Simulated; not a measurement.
# BFH₂O···HCl: what the fields show

The calculation's input:

```
crystal:
  periodic: [false, false, false]
  atoms:
    - { symbol: B, position_ang: [0.0, 0.0, 0.0] }
    - { symbol: H, position_ang: [0.0, 0.0, 1.54] }
    - { symbol: F, position_ang: [1.1431, 0.0, -0.66] }
    - { symbol: O, position_ang: [-1.2211, 0.0, -0.705] }
    - { symbol: H, position_ang: [-1.7308, -0.8467, -0.4965] }
    - { symbol: Cl, position_ang: [0.0968, 2.0475, 0.6811] }
    - { symbol: H, position_ang: [0.0414, 0.8758, 1.6586] }
basis:
  gaussian: { orbitals: def2-SVP }
hamiltonian:
  xc: pbe0
  dispersion: d4
relax:
  f_tol: 0.15
  max_steps: 25
  restrain:
    - { distance: [0, 5], at: 3.06, k: 30.0 }
    - { distance: [6, 1], at: 1.86, k: 30.0 }
    - { distance: [0, 1], at: 1.19, k: 30.0 }
    - { distance: [6, 5], at: 1.37, k: 30.0 }
output:
  orbitals: {}
```

Run with:

```sh
dft run input.yaml --threads 1 --pin off --max-ram 2048MiB --backend cpu --events-out ev --progress --plain --runs-dir out
```

The fields are those of the run's last geometry, not of the input's.

Not at a stationary point (largest force 1.3 eV/Å).

The calculation used an electronic-structure code, RKS PBE0-D4/def2-SVP.

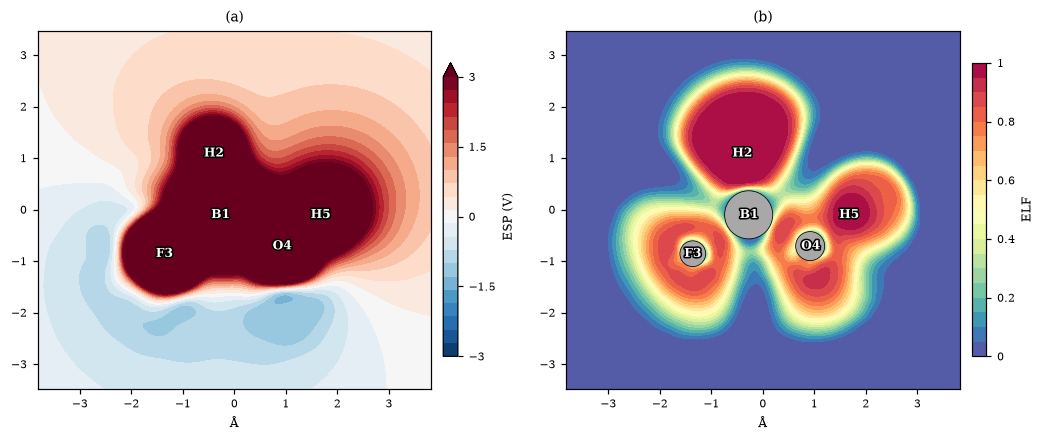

Figure 1. (a) molecular electrostatic potential; (b) ELF on the plane of atoms H2, B1 and F3. Grey discs cover the atomic cores in the ELF map.

### Describe what can be read from this map.

The section cuts through B, H, F and O sites.
B–F (1.32 Å): the ELF peaks at about 0.85 between the atoms; a shared but strongly polarised pair.
B–O (1.34 Å): the ELF peaks at about 0.90 between the atoms (a short, strongly polar bond).
O–H (0.96 Å): the ELF climbs to about 1 towards the hydrogen, as it does in any bond to H: a covalent bond by its length.
B–H (1.20 Å): the ELF climbs to about 1 towards the hydrogen (a covalent bond by its length).
The ELF also peaks beside O4 and F3, away from the bonds: lone-pair regions.
Outside the dense part of the complex the potential is most negative (−1.3 V) near O4.

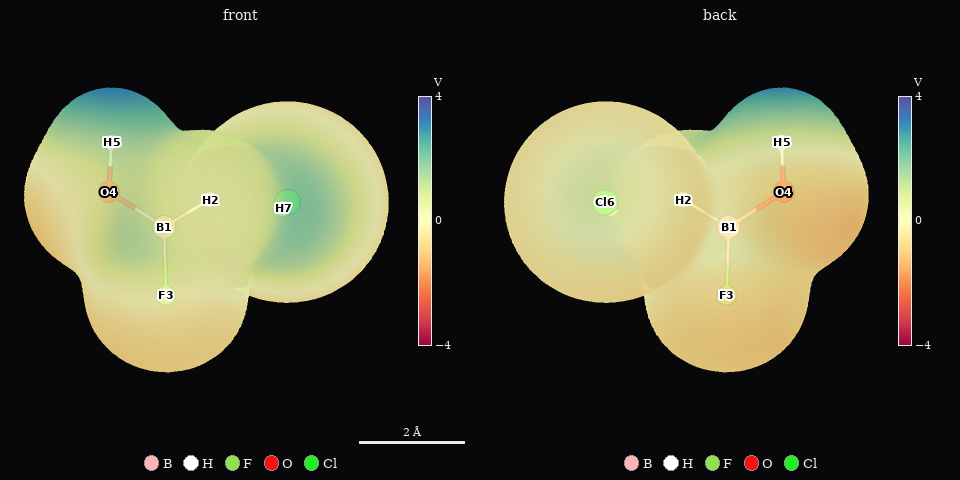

Figure 2. The molecular electrostatic potential painted on the density surface at 0.002 e/bohr³, seen from the front and from behind; red is negative and blue positive.

### Describe the electrostatic potential map.

The most negative region (about −1.2 V, or −28 kcal/mol for a unit charge) lies over O4, the most positive (about +3.1 V, or +71 kcal/mol for a unit charge) over H5. Cl6 shows a σ-hole: about +0.3 V, or +7 kcal/mol for a unit charge at the tip opposite its bond, against about −0.4 V, or −9 kcal/mol for a unit charge on its flanks. O4 is a likely acceptor of a hydrogen bond.

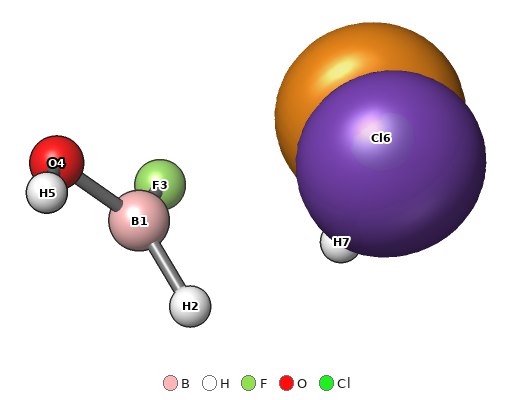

Figure 3. The HOMO−1 at ±0.15 Å⁻³ᐟ² (orange and purple are the two phases), seen from one side.

### Describe this orbital and give its energy.

Its weight (Hirshfeld) is mainly on Cl6 (about 95 %); largely a lone pair of Cl6. Its energy is −9.20 eV.

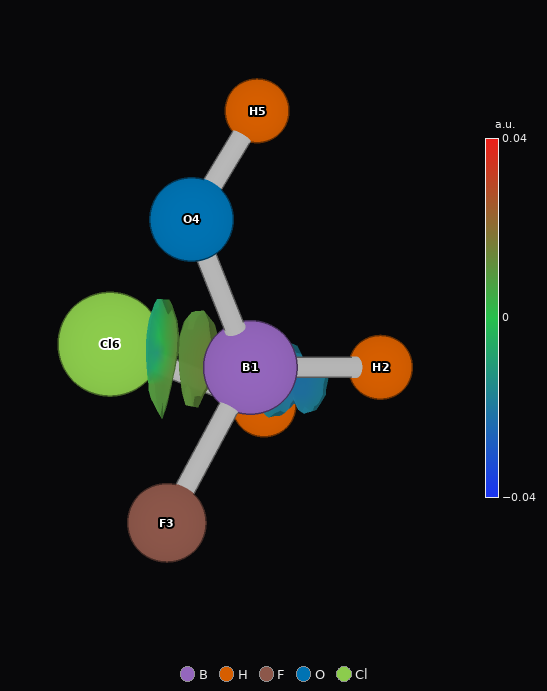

Figure 4. Non-covalent interaction (NCI) plot: the surface where the reduced density gradient is 0.4, for densities under 0.05 a.u., coloured by sign(λ₂)ρ; seen at an oblique angle.

### Which non-covalent interactions does the plot reveal?

H7···B1 (2.4 Å): a weak contact, attractive (blue-green) on one side and crowded (olive to red) on the other.

The PBE0-D4/def2-SVP relaxation behind this (7 atoms in its input) took 27 s of wall time on one thread of Arm Neoverse V1, with a peak memory of 0.16 GiB. The host was shared, and the program was a development build.
